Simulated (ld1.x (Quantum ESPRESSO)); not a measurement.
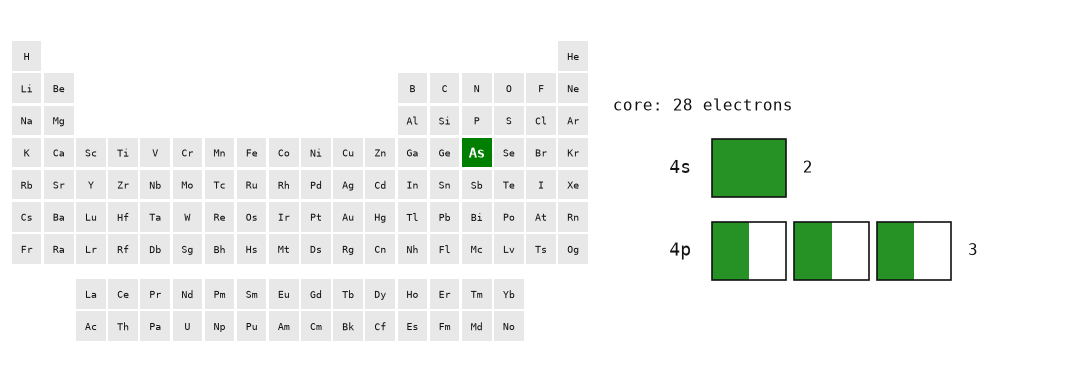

Fig. 1: Left, the place of arsenic in the periodic table; right, the valence shells of the reference configuration: a box for each of the 2l + 1 orbitals, shaded by the share of the shell that is filled, with the electron count at the right.

## Run report: As, pseudopotential generation (part 1 of 2)

- system: arsenic (As, Z = 33), core [Ar] 3d10, reference valence 4s2 4p3, valence charge 5.
- method: TM potential, PBE, scalar-relativistic, made with ld1.x (Quantum ESPRESSO) 7.5

### The input
```
 &input
   title='As', zed=33., rel=1, dft='PBE', iswitch=3,
   config='[Ar] 3d10 4s2 4p3 4d-2',
   nld=3, rlderiv=1.90, eminld=-3.0, emaxld=5.0, deld=0.02
 /
 &inputp
   pseudotype=2, tm=.true., lloc=2,
   nlcc=.true., new_core_ps=.true., rcore=0.95,
   file_pseudopw='As.UPF', file_wfcaegen='ae.wfc', file_wfcncgen='nc.wfc', file_beta='beta', file_chi='chi'
 /
3
4S  1  0   2.00   0.00  1.45  1.45  0.0
4P  2  1   3.00   0.00  1.70  1.70  0.0
4D  3  2  -2.00   0.50  1.75  1.75  0.0
 &test
   configts(1)='4s2 4p3'
 /
```

### Input of the test run
```
 &input
   title='As', zed=33., rel=1, dft='PBE', iswitch=2,
   config='[Ar] 3d10 4s2 4p3 4d-2'
 /
 &test
   file_pseudo='As.UPF', nconf=8,
   configts(1)='4s2 4p3',
   configts(2)='4s2 4p2',
   configts(3)='4s2 4p1',
   configts(4)='4s2 4p0',
   configts(5)='4s0 4p5',
   configts(6)='4s1 4p3',
   configts(7)='4s2 4p3.3',
   configts(8)='4s1 4p0'
 /
```

Run as:
```bash
ld1.x < As.in > As.out
```

### The program's output
```
     Program LD1 v.7.5
     --------------------------- All-electron run ----------------------------

     As
     scalar relativistic calculation

     atomic number is 33.00
     dft =PBE   lsd =0 sic =0 latt =0  beta=0.20 tr2=1.0E-14
     Exchange-correlation= PBE
                           (   1   4   3   4   0   0   0)
     mesh =1209 r(mesh) =  99.83237 a.u. xmin = -7.00 dx = 0.01250
     1 Ry =  13.60569312 eV, c = 137.03599908

     n l     nl                  e(Ry)          e(Ha)          e(eV)
     1 0     1S 1( 2.00)      -861.3695      -430.6848    -11719.5295
     2 0     2S 1( 2.00)      -109.2749       -54.6374     -1486.7602
     2 1     2P 1( 6.00)       -95.8167       -47.9084     -1303.6530
     3 0     3S 1( 2.00)       -13.9872        -6.9936      -190.3057
     3 1     3P 1( 6.00)        -9.8251        -4.9126      -133.6776
     3 2     3D 1(10.00)        -2.9874        -1.4937       -40.6457
     4 0     4S 1( 2.00)        -1.0653        -0.5326       -14.4939
     4 1     4P 1( 3.00)        -0.3818        -0.1909        -5.1949

     final scf error:  5.2E-15 reached in  40 iterations

     Etot =   -4521.616832 Ry,   -2260.808416 Ha,  -61519.731037 eV

     Ekin =    4608.673546 Ry,    2304.336773 Ha,   62704.197967 eV
     Encl =  -10898.739009 Ry,   -5449.369505 Ha, -148284.898385 eV
     Eh   =    1935.664236 Ry,     967.832118 Ha,   26336.053587 eV
     Exc  =    -167.215605 Ry,     -83.607802 Ha,   -2275.084206 eV

     normalization and overlap integrals

     s(1S/1S) =  1.000000  <r> =   0.0455  <r2> =    0.0028  r(max) =   0.0296
     s(2S/2S) =  1.000000  <r> =   0.2028  <r2> =    0.0485  r(max) =   0.1701
     s(2P/2P) =  1.000000  <r> =   0.1772  <r2> =    0.0385  r(max) =   0.1358
     s(3S/3S) =  1.000000  <r> =   0.5983  <r2> =    0.4125  r(max) =   0.5239
     s(3P/3P) =  1.000000  <r> =   0.6172  <r2> =    0.4477  r(max) =   0.5239
     s(3D/3D) =  1.000000  <r> =   0.6783  <r2> =    0.5823  r(max) =   0.4740
     s(4S/4S) =  1.000000  <r> =   1.9394  <r2> =    4.3371  r(max) =   1.6136
     s(4P/4P) =  1.000000  <r> =   2.5548  <r2> =    7.7624  r(max) =   1.9957

     ------------------------ End of All-electron run ------------------------

     --------------------- Generating NC pseudopotential ---------------------

      Generating local pot.: lloc=2, matching radius rcloc =   1.7500

      Computing core charge for nlcc:

       r > 0.95 : true rho core
      Core charge pseudized with two Bessel functions
      Integrated core pseudo-charge :  17.37

      Wfc   4S  rcut= 1.460  Using Troullier-Martins method

      Wfc   4P  rcut= 1.696  Using Troullier-Martins method

     ------------------- End of pseudopotential generation -------------------

     --------------------------- All-electron run ----------------------------

     As
     scalar relativistic calculation

     atomic number is 33.00
     dft =PBE   lsd =0 sic =0 latt =0  beta=0.20 tr2=1.0E-14
     Exchange-correlation= PBE
                           (   1   4   3   4   0   0   0)
     mesh =1209 r(mesh) =  99.83237 a.u. xmin = -7.00 dx = 0.01250
     1 Ry =  13.60569312 eV, c = 137.03599908

     n l     nl                  e(Ry)          e(Ha)          e(eV)
     1 0     1S 1( 2.00)      -861.3695      -430.6848    -11719.5295
     2 0     2S 1( 2.00)      -109.2749       -54.6374     -1486.7602
     2 1     2P 1( 6.00)       -95.8167       -47.9084     -1303.6530
     3 0     3S 1( 2.00)       -13.9872        -6.9936      -190.3057
     3 1     3P 1( 6.00)        -9.8251        -4.9126      -133.6776
     3 2     3D 1(10.00)        -2.9874        -1.4937       -40.6457
     4 0     4S 1( 2.00)        -1.0653        -0.5326       -14.4939
     4 1     4P 1( 3.00)        -0.3818        -0.1909        -5.1949

     final scf error:  5.2E-15 reached in  40 iterations

     Etot =   -4521.616832 Ry,   -2260.808416 Ha,  -61519.731037 eV

     Ekin =    4608.673546 Ry,    2304.336773 Ha,   62704.197967 eV
     Encl =  -10898.739009 Ry,   -5449.369505 Ha, -148284.898385 eV
     Eh   =    1935.664236 Ry,     967.832118 Ha,   26336.053587 eV
     Exc  =    -167.215605 Ry,     -83.607802 Ha,   -2275.084206 eV

     normalization and overlap integrals

     s(1S/1S) =  1.000000  <r> =   0.0455  <r2> =    0.0028  r(max) =   0.0296
     s(2S/2S) =  1.000000  <r> =   0.2028  <r2> =    0.0485  r(max) =   0.1701
     s(2P/2P) =  1.000000  <r> =   0.1772  <r2> =    0.0385  r(max) =   0.1358
     s(3S/3S) =  1.000000  <r> =   0.5983  <r2> =    0.4125  r(max) =   0.5239
     s(3P/3P) =  1.000000  <r> =   0.6172  <r2> =    0.4477  r(max) =   0.5239
     s(3D/3D) =  1.000000  <r> =   0.6783  <r2> =    0.5823  r(max) =   0.4740
     s(4S/4S) =  1.000000  <r> =   1.9394  <r2> =    4.3371  r(max) =   1.6136
     s(4P/4P) =  1.000000  <r> =   2.5548  <r2> =    7.7624  r(max) =   1.9957

     ------------------------ End of All-electron run ------------------------

     Computing logarithmic derivative in   1.91030
     Computing logarithmic derivative in   1.91030
     Computing the partial wave expansion
     R is outside the sphere for l=    0 j= 0.00
     R is outside the sphere for l=    1 j= 0.00
       no projector for channel:   2

     ---------------------- Testing the pseudopotential ----------------------

     As
     scalar relativistic calculation

     atomic number is 33.00   valence charge is  5.00
     dft =PBE   lsd =0 sic =0 latt =0  beta=0.20 tr2=1.0E-14
     mesh =1209 r(mesh) =  99.83237 xmin = -7.00 dx = 0.01250

     n l     nl             e AE (Ry)        e PS (Ry)    De AE-PS (Ry)
     1 0     4S   1( 2.00)       -1.06528       -1.06529        0.00001
     2 1     4P   1( 3.00)       -0.38182       -0.38182       -0.00000

     eps = 9.9E-16  iter =  4

     Etot =   -4521.616832 Ry,   -2260.808416 Ha,  -61519.731037 eV
     Etotps =   -59.273448 Ry,     -29.636724 Ha,    -806.456339 eV

     Ekin =       4.117729 Ry,       2.058864 Ha,      56.024557 eV
     Encl =     -22.363673 Ry,     -11.181837 Ha,    -304.273274 eV
     Ehrt =       9.840724 Ry,       4.920362 Ha,     133.889877 eV
     Ecxc =     -50.361161 Ry,     -25.180581 Ha,    -685.198506 eV
     (Ecc =     -46.791889 Ry,     -23.395944 Ha,    -636.636076 eV)
     Epseu=      -0.507067 Ry,      -0.253533 Ha,      -6.898993 eV

     ---------------------- End of pseudopotential test ----------------------
```

### Output of the test run (extracts)
```
     ---------------------- Testing the pseudopotential ----------------------

     As
     scalar relativistic calculation

     atomic number is 33.00   valence charge is  5.00
     dft =PBE   lsd =0 sic =0 latt =0  beta=0.20 tr2=1.0E-14
     mesh =1209 r(mesh) =  99.83237 xmin = -7.00 dx = 0.01250

     n l     nl             e AE (Ry)        e PS (Ry)    De AE-PS (Ry)
     1 0     4S   1( 2.00)       -1.06528       -1.06529        0.00001
     2 1     4P   1( 3.00)       -0.38182       -0.38182       -0.00000

     eps = 1.1E-15  iter =  4

     Etot =   -4521.616832 Ry,   -2260.808416 Ha,  -61519.731037 eV
     Etotps =   -59.273448 Ry,     -29.636724 Ha,    -806.456340 eV

     Ekin =       4.117729 Ry,       2.058864 Ha,      56.024556 eV
     Encl =     -22.363673 Ry,     -11.181837 Ha,    -304.273274 eV
     Ehrt =       9.840724 Ry,       4.920362 Ha,     133.889877 eV
     Ecxc =     -50.361161 Ry,     -25.180581 Ha,    -685.198506 eV
     (Ecc =     -46.791889 Ry,     -23.395944 Ha,    -636.636076 eV)
     Epseu=      -0.507067 Ry,      -0.253533 Ha,      -6.898993 eV

     ---------------------- End of pseudopotential test ----------------------

     ---------------------- Testing the pseudopotential ----------------------

     As
     scalar relativistic calculation

     atomic number is 33.00   valence charge is  5.00
     dft =PBE   lsd =0 sic =0 latt =0  beta=0.20 tr2=1.0E-14
     mesh =1209 r(mesh) =  99.83237 xmin = -7.00 dx = 0.01250

     n l     nl             e AE (Ry)        e PS (Ry)    De AE-PS (Ry)
     1 0     4S   1( 2.00)       -1.71657       -1.71830        0.00173
     2 1     4P   1( 2.00)       -0.98044       -0.98138        0.00095

     eps = 3.0E-16  iter =  6

     Etot =   -4520.944389 Ry,   -2260.472195 Ha,  -61510.581986 eV
     Etotps =   -58.600541 Ry,     -29.300270 Ha,    -797.300974 eV
     dEtot_ae =       0.672443 Ry
     dEtot_ps =       0.672907 Ry,   Delta E=      -0.000464 Ry

     Ekin =       3.660677 Ry,       1.830339 Ha,      49.806050 eV
     Encl =     -18.858655 Ry,      -9.429327 Ha,    -256.585067 eV
     Ehrt =       6.893726 Ry,       3.446863 Ha,      93.793923 eV
     Ecxc =     -49.839175 Ry,     -24.919588 Ha,    -678.096524 eV
     (Ecc =     -46.791889 Ry,     -23.395944 Ha,    -636.636076 eV)
     Epseu=      -0.457114 Ry,      -0.228557 Ha,      -6.219355 eV

     ---------------------- End of pseudopotential test ----------------------

     ---------------------- Testing the pseudopotential ----------------------

     As
     scalar relativistic calculation

     atomic number is 33.00   valence charge is  5.00
     dft =PBE   lsd =0 sic =0 latt =0  beta=0.20 tr2=1.0E-14
     mesh =1209 r(mesh) =  99.83237 xmin = -7.00 dx = 0.01250

     n l     nl             e AE (Ry)        e PS (Ry)    De AE-PS (Ry)
     1 0     4S   1( 2.00)       -2.45831       -2.46403        0.00572  !
     2 1     4P   1( 1.00)       -1.66610       -1.66954        0.00344

     eps = 1.3E-15  iter =  6

     Etot =   -4519.627442 Ry,   -2259.813721 Ha,  -61492.664003 eV
     Etotps =   -57.281354 Ry,     -28.640677 Ha,    -779.352530 eV
     dEtot_ae =       1.989390 Ry
     dEtot_ps =       1.992093 Ry,   Delta E=      -0.002703 Ry

     Ekin =       2.898259 Ry,       1.449129 Ha,      39.432819 eV
     Encl =     -14.814946 Ry,      -7.407473 Ha,    -201.567612 eV
     Ehrt =       4.212287 Ry,       2.106143 Ha,      57.311083 eV
     Ecxc =     -49.221555 Ry,     -24.610778 Ha,    -669.693372 eV
     (Ecc =     -46.791889 Ry,     -23.395944 Ha,    -636.636076 eV)
     Epseu=      -0.355399 Ry,      -0.177699 Ha,      -4.835448 eV

     ---------------------- End of pseudopotential test ----------------------

     ---------------------- Testing the pseudopotential ----------------------

     As
     scalar relativistic calculation

     atomic number is 33.00   valence charge is  5.00
     dft =PBE   lsd =0 sic =0 latt =0  beta=0.20 tr2=1.0E-14
     mesh =1209 r(mesh) =  99.83237 xmin = -7.00 dx = 0.01250

     n l     nl             e AE (Ry)        e PS (Ry)    De AE-PS (Ry)
     1 0     4S   1( 2.00)       -3.26556       -3.27789        0.01233  !
     2 1     4P   1( 0.00)       -2.41608       -2.42377        0.00769  !

     eps = 5.0E-17  iter =  6

     Etot =   -4517.591313 Ry,   -2258.795657 Ha,  -61464.961066 eV
     Etotps =   -55.239500 Ry,     -27.619750 Ha,    -751.571682 eV
     dEtot_ae =       4.025519 Ry
     dEtot_ps =       4.033948 Ry,   Delta E=      -0.008429 Ry

     Ekin =       1.836568 Ry,       0.918284 Ha,      24.987778 eV
     Encl =     -10.395580 Ry,      -5.197790 Ha,    -141.439067 eV
     Ehrt =       2.056772 Ry,       1.028386 Ha,      27.983815 eV
     Ecxc =     -48.548123 Ry,     -24.274062 Ha,    -660.530867 eV
     (Ecc =     -46.791889 Ry,     -23.395944 Ha,    -636.636076 eV)
     Epseu=      -0.189137 Ry,      -0.094569 Ha,      -2.573341 eV

     ---------------------- End of pseudopotential test ----------------------

     ---------------------- Testing the pseudopotential ----------------------

     As
     scalar relativistic calculation

     atomic number is 33.00   valence charge is  5.00
     dft =PBE   lsd =0 sic =0 latt =0  beta=0.20 tr2=1.0E-14
     mesh =1209 r(mesh) =  99.83237 xmin = -7.00 dx = 0.01250

     n l     nl             e AE (Ry)        e PS (Ry)    De AE-PS (Ry)
     1 0     4S   1( 0.00)       -1.18898       -1.19354        0.00456
     2 1     4P   1( 5.00)       -0.47285       -0.47407        0.00122

     eps = 4.3E-15  iter = 12

     Etot =   -4520.216237 Ry,   -2260.108119 Ha,  -61500.674977 eV
     Etotps =   -57.869498 Ry,     -28.934749 Ha,    -787.354635 eV
     dEtot_ae =       1.400595 Ry
     dEtot_ps =       1.403949 Ry,   Delta E=      -0.003355 Ry

     Ekin =       4.992630 Ry,       2.496315 Ha,      67.928191 eV
     Encl =     -21.444077 Ry,     -10.722038 Ha,    -291.761530 eV
     Ehrt =       9.342943 Ry,       4.671471 Ha,     127.117214 eV
     Ecxc =     -50.072912 Ry,     -25.036456 Ha,    -681.276669 eV
     (Ecc =     -46.791889 Ry,     -23.395944 Ha,    -636.636076 eV)
     Epseu=      -0.688083 Ry,      -0.344041 Ha,      -9.361840 eV

     ---------------------- End of pseudopotential test ----------------------
```

(Continued in part 2.) Outcome of the run: generated, with a ghost state.

Time and hardware: the calculation behind this took 1.1 s (wall time) on one thread (processor not recorded).
